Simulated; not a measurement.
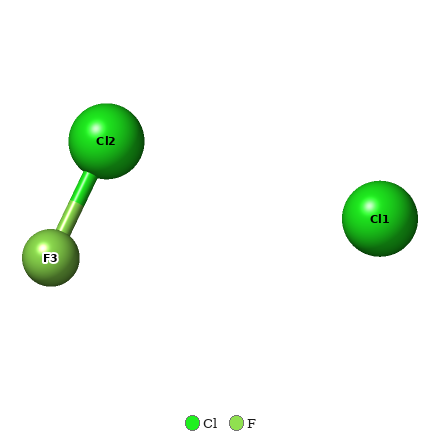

The system is Cl⁻ + ClF; the picture shows the reference structure. 
- First axis: distance Cl1–Cl2. Second axis: distance Cl2–F3.
- Nothing is relaxed (the angle Cl1–Cl2–F3 is fixed at 100 degrees).
- The scan uses a 12 × 12 grid.
- Points are written as (first, second).
- Energies: eV, counted from the lowest grid point.
- Energies and slopes of some neighbouring points disagree (a jump in structure or state, or too coarse a mesh). The reference is spin-restricted, so regions where a bond is pulled apart into radicals lie too high.
- Level of theory: RKS CAM-B3LYP-D4/def2-TZVPD.

Its coordinates:

```tsv
atom	x (Å)	y (Å)	z (Å)
Cl	-3.6320	0.0000	0.0000
Cl	0.0000	0.0000	0.0000
F	0.2891	1.6397	0.0000
```

Range: distance Cl1–Cl2 from 1.632 to 3.632 Å; distance Cl2–F3 from 1.296 to 3.296 Å.

What landscape does the calculation give?

The lowest grid point is at (3.632 Å, 1.665 Å). It lies on the edge of the grid, but the force there points inwards, so the minimum lies inside the range. Some other grid points that lie below all their computed neighbours, which need not make them true minima: (2.001 Å, 2.837 Å) (0.31 eV higher). The highest grid point, (1.632 Å, 1.296 Å), lies 13.49 eV above the lowest.

```tsv
distance Cl2–F3 ↓, distance Cl1–Cl2 →	1.632	1.721	1.850	2.001	2.169	2.350	2.542	2.743	2.954	3.173	3.399	3.632
3.296	2.80	1.52	0.59	0.33	0.56	1.00	1.49	1.97	2.40	2.76	3.04	3.25
3.063	2.78	1.50	0.57	0.31	0.53	0.96	1.44	1.91	2.31	2.64	2.90	3.08
2.837	2.77	1.49	0.57	0.31	0.52	0.93	1.39	1.83	2.19	2.48	2.68	2.83
2.618	2.81	1.54	0.61	0.35	0.54	0.93	1.35	1.72	2.02	2.23	2.38	2.49
2.407	2.95	1.68	0.76	0.48	0.66	0.99	1.32	1.58	1.76	1.88	1.98	2.05
2.206	3.27	2.01	1.10	0.81	0.94	1.16	1.30	1.37	1.40	1.44	1.49	1.54
2.014	3.94	2.68	1.76	1.46	1.50	1.43	1.23	1.05	0.95	0.92	0.93	0.96
1.833	5.10	3.85	2.93	2.61	2.29	1.61	1.01	0.65	0.46	0.39	0.37	0.38
1.665	6.87	5.63	4.71	4.17	2.75	1.55	0.80	0.38	0.15	0.05	0.01	0.00
1.514	9.09	7.82	6.59	4.85	3.13	1.90	1.12	0.67	0.42	0.30	0.25	0.24
1.385	11.42	9.93	8.09	6.09	4.37	3.14	2.35	1.89	1.63	1.50	1.44	1.42
1.296	13.49	11.85	9.86	7.87	6.18	4.95	4.16	3.69	3.43	3.30	3.23	3.21
```

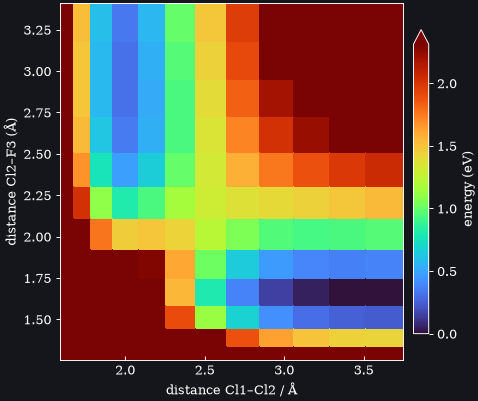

In the figure: one coloured cell a grid point, one colour for all values above the top of the scale.

The whole map (144 points run) took 25 min on 1 thread of Arm Neoverse N1, on a shared host.
